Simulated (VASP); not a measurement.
# Band-structure run, with input and output: NiF (part 1 of 2)

NiF (F-43m, 4 atoms in the cell), computed with Kohn-Sham DFT of a periodic cell, PBE with D3, DFT+U, VASP PAW PBE potentials, minimal, spin-polarised (VASP 6.6.1).

The structure was made by swapping elements on the sites of another compound; it need not be a known phase.

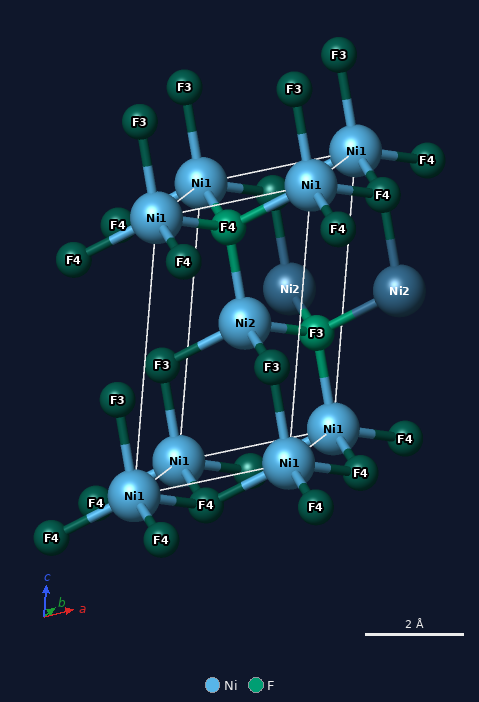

The structure as given in the input (ball-and-stick view of the reduced cell, seen slightly off an axis; neighbours outside the cell are drawn fainter; atoms are numbered from 1 in the order of the input). Near neighbours in the crystal (not all of them lie inside the picture): Ni has 4 F at 2.02 Å; F has 4 Ni at 2.02 Å.

### INCAR
```
SYSTEM = NiF
PREC = Accurate ; ENCUT = 500
EDIFF = 1E-6 ; ISMEAR = -1
SIGMA = 0.05 ; LREAL = .False.
LASPH = .True. ; NELM = 100
ALGO = Normal ; ISIF = 2
LWAVE = .False. ; LCHARG = .False.
ISPIN = 2 ; MAGMOM = 1 -1 0 0
LORBIT = 11 ; LMAXMIX = 4
LDAU = .True. ; LDAUTYPE = 1
LDAUL = 2 -1 ; LDAUU = 5 0
LDAUJ = 1 0 ; LDAUPRINT = 1
GGA = PE ; IVDW = 11
NBANDS = 29
```

### KPOINTS
```
regular mesh
0
Gamma
  10 10 10
  0 0 0
```

### KPOINTS_OPT
```
path GLB1,BZGX,QFP1Z,LP
15
line-mode
reciprocal
 0.0000000000  0.0000000000  0.0000000000  G
 0.0000000000  0.5000000000  0.5000000000  L

 0.0000000000  0.5000000000  0.5000000000  L
-0.3750000000  0.3125000000  0.1250000000  B1

-0.3125000000  0.3125000000  0.5000000000  B
 0.0000000000  0.0000000000  0.5000000000  Z

 0.0000000000  0.0000000000  0.5000000000  Z
 0.0000000000  0.0000000000  0.0000000000  G

 0.0000000000  0.0000000000  0.0000000000  G
-0.3437500000  0.3437500000  0.0000000000  X

-0.3437500000  0.3125000000  0.3125000000  Q
-0.5000000000  0.0000000000  0.0000000000  F

-0.5000000000  0.0000000000  0.0000000000  F
-0.4687500000  0.0000000000  0.1875000000  P1

-0.4687500000  0.0000000000  0.1875000000  P1
 0.0000000000  0.0000000000  0.5000000000  Z

 0.0000000000  0.5000000000  0.5000000000  L
 0.0000000000  0.4687500000  0.8125000000  P
```

### POSCAR
```
NiF
3.302
    0.000000000000      0.707099206541      0.707099206541
    0.707099206541      0.000000000000      0.707099206541
    1.414198413083      1.414198413083      0.000000000000
Ni F
2 2
Direct
    0.0000000000      0.0000000000      0.0000000000
    0.0000000000      0.0000000000      0.5000000000
    0.7500000000      0.7500000000      0.3750000000
    0.7500000000      0.7500000000      0.8750000000
```

Launched with:
```bash
cat potpaw_PBE.64/Ni/POTCAR potpaw_PBE.64/F/POTCAR > POTCAR
mpirun -np 1 vasp_std > vasp.out
```

### OSZICAR
```
N       E                     dE             d eps       ncg     rms          rms(c)
DAV:   1     0.310333097796E+03    0.31033E+03   -0.15615E+04 13672   0.140E+03
DAV:   2     0.201080482221E+02   -0.29023E+03   -0.26403E+03 13680   0.339E+02
DAV:   3    -0.118108508179E+02   -0.31919E+02   -0.30713E+02 15145   0.127E+02
DAV:   4    -0.124060831977E+02   -0.59523E+00   -0.59359E+00 14727   0.179E+01
DAV:   5    -0.124190376161E+02   -0.12954E-01   -0.12953E-01 16654   0.254E+00    0.119E+01
DAV:   6    -0.127084847234E+02   -0.28945E+00   -0.40487E+00 18821   0.390E+01    0.897E+00
DAV:   7    -0.130802122460E+02   -0.37173E+00   -0.12996E+00 17512   0.153E+01    0.552E+00
DAV:   8    -0.134170503728E+02   -0.33684E+00   -0.41405E-01 21474   0.129E+01    0.340E+00
DAV:   9    -0.135547631491E+02   -0.13771E+00   -0.16082E-01 23271   0.792E+00    0.176E+00
DAV:  10    -0.135579648497E+02   -0.32017E-02   -0.60037E-02 15616   0.333E+00    0.845E-01
DAV:  11    -0.135631319656E+02   -0.51671E-02   -0.54030E-02 17119   0.266E+00    0.634E-01
DAV:  12    -0.135615749394E+02    0.15570E-02   -0.13771E-02 15200   0.198E+00    0.167E-01
DAV:  13    -0.135619989098E+02   -0.42397E-03   -0.20541E-03 18974   0.664E-01    0.925E-02
DAV:  14    -0.135619509747E+02    0.47935E-04   -0.37254E-04 18446   0.373E-01    0.389E-02
DAV:  15    -0.135619637724E+02   -0.12798E-04   -0.80744E-05 16613   0.102E-01    0.280E-02
DAV:  16    -0.135619651065E+02   -0.13341E-05   -0.14711E-05 19376   0.717E-02    0.113E-02
DAV:  17    -0.135619659214E+02   -0.81492E-06   -0.52863E-06 14868   0.449E-02
   1 F= -.14267463E+02 E0= -.14264079E+02  d E =-.676739E-02  mag=    -0.0000
       N       E                     dE             ncg
DAV:   1     0.272926220866E+05   -0.76626E+05    13568
DAV:   2    -0.549378626177E+04   -0.32786E+05    13764
DAV:   3    -0.922713393310E+04   -0.37333E+04    15064
DAV:   4    -0.929917242205E+04   -0.72038E+02    14894
DAV:   5    -0.930066157249E+04   -0.14892E+01    16744
DAV:   6    -0.930072263951E+04   -0.61067E-01    16883
DAV:   7    -0.930072511309E+04   -0.24736E-02    18555
DAV:   8    -0.930072514681E+04   -0.33723E-04    11215
DAV:   9    -0.930072514808E+04   -0.12694E-05     9878
DAV:  10    -0.930072514836E+04   -0.27496E-06     9353
       N       E                     dE             ncg
DAV:   1     0.947620229540E+05   -0.16074E+05     2220
DAV:   2     0.893245537820E+05   -0.54375E+04     2267
DAV:   3     0.887023664422E+05   -0.62219E+03     2420
DAV:   4     0.886899706192E+05   -0.12396E+02     2452
DAV:   5     0.886897135584E+05   -0.25706E+00     2783
DAV:   6     0.886897037840E+05   -0.97745E-02     2805
DAV:   7     0.886897034508E+05   -0.33316E-03     3045
DAV:   8     0.886897034470E+05   -0.38334E-05     1889
DAV:   9     0.886897034467E+05   -0.22951E-06     1615
```

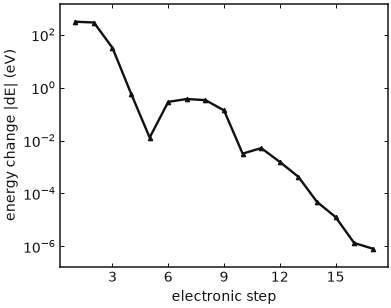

Convergence of the self-consistent field: energy change |dE| against the electronic step. It takes 17 electronic steps. The density is held fixed in the first few steps, and dE rises again when its update begins.

### Parts of OUTCAR
```
SYSTEM = NiF
   PREC = Accurate
   ENCUT = 500
   EDIFF = 1E-6
   ISMEAR = -1
   LREAL = .False.
   LASPH = .True.
   NELM = 100
   ISIF = 2
   ISPIN = 2
   LORBIT = 11
   GGA = PE
   IVDW = 11
 IVDW          = 11
 VDW_S6        =  1.00000000  s6, scaling of the dipole-dipole dispersion
 VDW_S8        =  0.72200000  s8, scaling of the dipole-quadrupole dispersion
 VDW_RADIUS    = 50.20216178  two-body interaction cutoff (in Angstroms)
 VDW_CNRADIUS  = 21.16708996  CN, coordination number cutoff (in Angstroms)

 ion  position               nearest neighbor table
   1  0.000  0.000  0.000-   4 2.02   4 2.02   4 2.02   3 2.02
   2  0.000  0.000  0.500-   3 2.02   3 2.02   3 2.02   4 2.02
   3  0.750  0.750  0.375-   2 2.02   2 2.02   2 2.02   1 2.02
   4  0.750  0.750  0.875-   1 2.02   1 2.02   1 2.02   2 2.02

  LATTYP: Found a trigonal (rhomboedric) cell.
 ALAT       =     5.7191705012
 COS(alpha) =     0.8333333333

  Lattice vectors:

 A1 = (   4.6696831600,   2.3348415800,  -2.3348415800)
 A2 = (   2.3348415800,   2.3348415800,  -4.6696831600)
 A3 = (   2.3348415800,   4.6696831600,  -2.3348415800)

Analysis of symmetry for initial positions (statically):
=====================================================================
 Subroutine PRICEL returns following result:

  LATTYP: Found a face centered cubic cell.
 ALAT       =     4.6696831600

  Lattice vectors:

 A1 = (   0.0000000000,   2.3348415800,   2.3348415800)
 A2 = (   2.3348415800,   0.0000000000,   2.3348415800)
 A3 = (   2.3348415800,   2.3348415800,   0.0000000000)

   2 primitive cells build up your supercell.

 Routine SETGRP: Setting up the symmetry group for a
 trigonal (rhombohedral) supercell.

 Subroutine GETGRP returns: Found  6 space group operations
 (whereof  6 operations were pure point group operations)
 out of a pool of 12 trial point group operations.

The static configuration has the point symmetry C_3v.

Analysis of symmetry for dynamics (positions and initial velocities):
=====================================================================
 Subroutine PRICEL returns following result:

  LATTYP: Found a face centered cubic cell.
 ALAT       =     4.6696831600

  Lattice vectors:

 A1 = (   0.0000000000,   2.3348415800,   2.3348415800)
 A2 = (   2.3348415800,   0.0000000000,   2.3348415800)
 A3 = (   2.3348415800,   2.3348415800,   0.0000000000)

   2 primitive cells build up your supercell.

 Routine SETGRP: Setting up the symmetry group for a
 trigonal (rhombohedral) supercell.

 Subroutine GETGRP returns: Found  6 space group operations
 (whereof  6 operations were pure point group operations)
 out of a pool of 12 trial point group operations.

The dynamic configuration has the point symmetry C_3v.

Analysis of structural, dynamic, and magnetic symmetry:
=====================================================================
 Subroutine PRICEL returns following result:

  LATTYP: Found a face centered cubic cell.
 ALAT       =     4.6696831600

  Lattice vectors:

 A1 = (   0.0000000000,   2.3348415800,   2.3348415800)
 A2 = (   2.3348415800,   0.0000000000,   2.3348415800)
 A3 = (   2.3348415800,   2.3348415800,   0.0000000000)

   2 primitive cells build up your supercell.

 Routine SETGRP: Setting up the symmetry group for a
 trigonal (rhombohedral) supercell.

 Subroutine GETGRP returns: Found  6 space group operations
 (whereof  6 operations were pure point group operations)
 out of a pool of 12 trial point group operations.

The overall configuration has the point symmetry C_3v.

 Subroutine INISYM returns: Found  6 space group operations
 (whereof  6 operations are pure point group operations),
 and found     2 'primitive' translations

----------------------------------------------------------------------------------------

                                     Primitive cell

  volume of cell :      25.4567

  direct lattice vectors                    reciprocal lattice vectors
     0.000000000  2.334841580  2.334841580    -0.214147291  0.214147291  0.214147291
     2.334841580  0.000000000  2.334841580     0.214147291 -0.214147291  0.214147291
     2.334841580  2.334841580  0.000000000     0.214147291  0.214147291 -0.214147291

  length of vectors
     3.301964628  3.301964628  3.301964628     0.370913989  0.370913989  0.370913989

  position of ions in fractional coordinates (direct lattice)
     0.000000000  0.000000000  0.000000000
     0.750000000  0.750000000  0.750000000

  ion indices of the primitive-cell ions
   primitive index   ion index
                 1           1
                 2           4

----------------------------------------------------------------------------------------

 KPOINTS: regular mesh

Automatic generation of k-mesh.
 Grid dimensions read from file:
 generate k-points for:   10   10   10

 Generating k-lattice:

  Cartesian coordinates                     Fractional coordinates (reciprocal lattice)
    -0.021414729  0.021414729  0.021414729     0.100000000  0.000000000  0.000000000
     0.021414729 -0.021414729  0.021414729     0.000000000  0.100000000  0.000000000
     0.010707365  0.010707365 -0.010707365     0.000000000  0.000000000  0.100000000

  Length of vectors
     0.037091399  0.037091399  0.018545699

  Shift w.r.t. Gamma in fractional coordinates (k-lattice)
     0.000000000  0.000000000  0.000000000

 Subroutine IBZKPT returns following result:
 ===========================================

 Found    116 irreducible k-points:

 Following reciprocal coordinates:
            Coordinates               Weight
  0.000000  0.000000  0.000000      1.000000
  0.100000  0.000000  0.000000      6.000000
  0.200000  0.000000  0.000000      6.000000
  0.300000  0.000000  0.000000      6.000000
  0.400000  0.000000  0.000000      6.000000
  0.500000  0.000000  0.000000      3.000000
  0.100000  0.100000  0.000000      6.000000
  0.200000  0.100000  0.000000     12.000000
  0.300000  0.100000  0.000000     12.000000
  0.400000  0.100000  0.000000     12.000000
  0.500000  0.100000  0.000000     12.000000
 -0.400000  0.100000  0.000000     12.000000
 -0.300000  0.100000  0.000000     12.000000
 -0.200000  0.100000  0.000000     12.000000
 -0.100000  0.100000  0.000000      6.000000
  0.200000  0.200000  0.000000      6.000000
  0.300000  0.200000  0.000000     12.000000
  0.400000  0.200000  0.000000     12.000000
  0.500000  0.200000  0.000000     12.000000
 -0.400000  0.200000  0.000000     12.000000
 -0.300000  0.200000  0.000000     12.000000
 -0.200000  0.200000  0.000000      6.000000
  0.300000  0.300000  0.000000      6.000000
  0.400000  0.300000  0.000000     12.000000
 [... further k-points ...]
   k-points           NKPTS =    116   k-points in BZ     NKDIM =    116   number of bands    NBANDS=     29
   number of dos      NEDOS =    301   number of ions     NIONS =      4
   total plane-waves  NPLWV =  27648
   dimension x,y,z NGX =    24 NGY =   24 NGZ =   48
   dimension x,y,z NGXF=    48 NGYF=   48 NGZF=   96
   ions per type =               2   2
   NGX,Y,Z   is equivalent  to a cutoff of  12.08, 12.08, 12.08 a.u.
   NGXF,Y,Z  is equivalent  to a cutoff of  24.17, 24.17, 24.17 a.u.
 SYSTEM =  NiF
   PREC   = accura    normal or accurate (medium, high low for compatibility)
   ISTART =      0    job   : 0-new  1-cont  2-samecut
   ICHARG =      2    charge: 1-file 2-atom 10-const
   ISPIN  =      2    spin polarized calculation?
   LNONCOLLINEAR =      F non collinear calculations
   LSORBIT =      F    spin-orbit coupling
   LASPH  =      T    aspherical Exc in radial PAW
   ENCUT  =  500.0 eV  36.75 Ry    6.06 a.u.   6.02  6.02 12.04*2*pi/ulx,y,z
   NELM   =    100;   NELMIN=  2; NELMDL= -5     # of ELM steps
   EDIFF  = 0.1E-05   stopping-criterion for ELM
   LREAL  =      F    real-space projection
   EDIFFG = 0.1E-04   stopping-criterion for IOM
   NSW    =      0    number of steps for IOM
   IBRION =     -1    ionic relax: 0-MD 1-quasi-New 2-CG
   NFREE  =      0    steps in history (QN), initial steepest desc. (CG)
   ISIF   =      2    stress and relaxation
   ISYM   =      2    0-nonsym 1-usesym 2-fastsym
   POTIM  = 0.5000    time-step for ionic-motion
   TEBEG  =    0.0;   TEEND  =   0.0 temperature during run
   PSTRESS=    0.0 pullay stress
   NELECT =      34.0000    total number of electrons
   NUPDOWN=      -1.0000    fix difference up-down
   EMIN   =  10.00;   EMAX   =-10.00  energy-range for DOS
   EFERMI =   0.00;   METHOD = LEGACY
   ISMEAR =    -1;   SIGMA  =   0.05  broadening in eV -4-tet -1-fermi 0-gaus
   EFERMI_NEDOS =   21; number of points for ismear=-14 and -15
   IALGO  =     38    algorithm
   IMIX   =      4    mixing-type and parameters
     AMIX     =   0.40;   BMIX     =  1.00
     AMIX_MAG =   1.60;   BMIX_MAG =  1.00
  volume/ion in A,a.u.               =      12.73        85.90
  Fermi-wavevector in a.u.,A,eV,Ry     =   1.430948  2.704099 27.859438  2.047611
  Thomas-Fermi vector in A             =   2.550737
   LORBIT       =     11    0 simple, 1 ext, 2 COOP (PROOUT), +10 PAW based schemes
 LDA+U is selected, type is set to LDAUTYPE =  1
   angular momentum for each species LDAUL =     2   -1
   U (eV)           for each species LDAUU =   5.0  0.0
   J (eV)           for each species LDAUJ =   1.0  0.0
   GGA     = PE    functional components
   LHFCALC =     F    Hartree Fock is set to
   AEXX    =    0.0000 exact exchange contribution
   IVDW    =    11    specifies the selected vdW correction
   LEPSILON=     F    determine dielectric tensor
   LRPA    =     F    only Hartree local field effects (RPA)
 spin polarized calculation
  energy-cutoff  :      500.00
  volume of cell :       50.91
 maximum number of plane-waves:      1314
   NGX = 13   NGY = 13   NGZ = 25

 number of electron      33.9999988 magnetization       0.0000000

atom =   1  type =  1  l = 2

 onsite density matrix

spin component  1

  0.9840  0.0025 -0.0012  0.0025  0.0000
  0.0025  0.9840 -0.0006 -0.0025  0.0010
 -0.0012 -0.0006  0.9680 -0.0006 -0.0000
  0.0025 -0.0025 -0.0006  0.9840 -0.0010
  0.0000  0.0010 -0.0000 -0.0010  0.9680

spin component  2

  0.5568 -0.2094  0.1381 -0.2094 -0.0000
 -0.2094  0.5568  0.0690  0.2094 -0.1196
  0.1381  0.0690  0.9229  0.0690  0.0000
 -0.2094  0.2094  0.0690  0.5568  0.1196
 -0.0000 -0.1196  0.0000  0.1196  0.9229

 occupancies and eigenvectors

  o =  0.3014  v =  0.0000  0.0000  0.0000  0.0000  0.0000  0.0003  0.6824 -0.0001 -0.6822  0.2625      0.0000  0.0000  0.0000  0.0000  0.0000  0.0000  0.0000  0.0000  0.0000  0.0000
  o =  0.3014  v =  0.0000  0.0000  0.0000  0.0000  0.0000  0.7879  0.3937 -0.2625  0.3942 -0.0001      0.0000  0.0000  0.0000  0.0000  0.0000  0.0000  0.0000  0.0000  0.0000  0.0000
  o =  0.9679  v = -0.0642 -0.0321 -0.9969 -0.0321 -0.0001  0.0000  0.0000  0.0000  0.0000  0.0000      0.0000  0.0000  0.0000  0.0000  0.0000  0.0000  0.0000  0.0000  0.0000  0.0000
  o =  0.9679  v = -0.0000 -0.0556 -0.0001  0.0556  0.9969  0.0000  0.0000  0.0000  0.0000  0.0000      0.0000  0.0000  0.0000  0.0000  0.0000  0.0000  0.0000  0.0000  0.0000  0.0000
  o =  0.9689  v =  0.0000  0.0000  0.0000  0.0000  0.0000 -0.2144 -0.1072 -0.9649 -0.1072  0.0001      0.0000  0.0000  0.0000  0.0000  0.0000  0.0000  0.0000  0.0000  0.0000  0.0000
  o =  0.9689  v =  0.0000  0.0000  0.0000  0.0000  0.0000  0.0000 -0.1856  0.0001  0.1857  0.9649      0.0000  0.0000  0.0000  0.0000  0.0000  0.0000  0.0000  0.0000  0.0000  0.0000
  o =  0.9755  v =  0.0000  0.0000  0.0000  0.0000  0.0000 -0.5774  0.5774  0.0000  0.5774  0.0000      0.0000  0.0000  0.0000  0.0000  0.0000  0.0000  0.0000  0.0000  0.0000  0.0000
  o =  0.9790  v =  0.5774 -0.5774 -0.0000 -0.5774  0.0000  0.0000  0.0000  0.0000  0.0000  0.0000      0.0000  0.0000  0.0000  0.0000  0.0000  0.0000  0.0000  0.0000  0.0000  0.0000
  o =  0.9866  v = -0.0001  0.7049  0.0000 -0.7049  0.0786  0.0000  0.0000  0.0000  0.0000  0.0000      0.0000  0.0000  0.0000  0.0000  0.0000  0.0000  0.0000  0.0000  0.0000  0.0000
  o =  0.9866  v =  0.8140  0.4070 -0.0786  0.4069  0.0000  0.0000  0.0000  0.0000  0.0000  0.0000      0.0000  0.0000  0.0000  0.0000  0.0000  0.0000  0.0000  0.0000  0.0000  0.0000

atom =   2  type =  1  l = 2

 onsite density matrix

spin component  1

  0.5568 -0.2094  0.1381 -0.2094 -0.0000
 -0.2094  0.5568  0.0690  0.2094 -0.1196
  0.1381  0.0690  0.9229  0.0690 -0.0000
 -0.2094  0.2094  0.0690  0.5568  0.1196
 -0.0000 -0.1196 -0.0000  0.1196  0.9229

spin component  2

  0.9840  0.0025 -0.0012  0.0025  0.0000
  0.0025  0.9840 -0.0006 -0.0025  0.0010
 -0.0012 -0.0006  0.9680 -0.0006  0.0000
  0.0025 -0.0025 -0.0006  0.9840 -0.0010
  0.0000  0.0010  0.0000 -0.0010  0.9680

 occupancies and eigenvectors
```
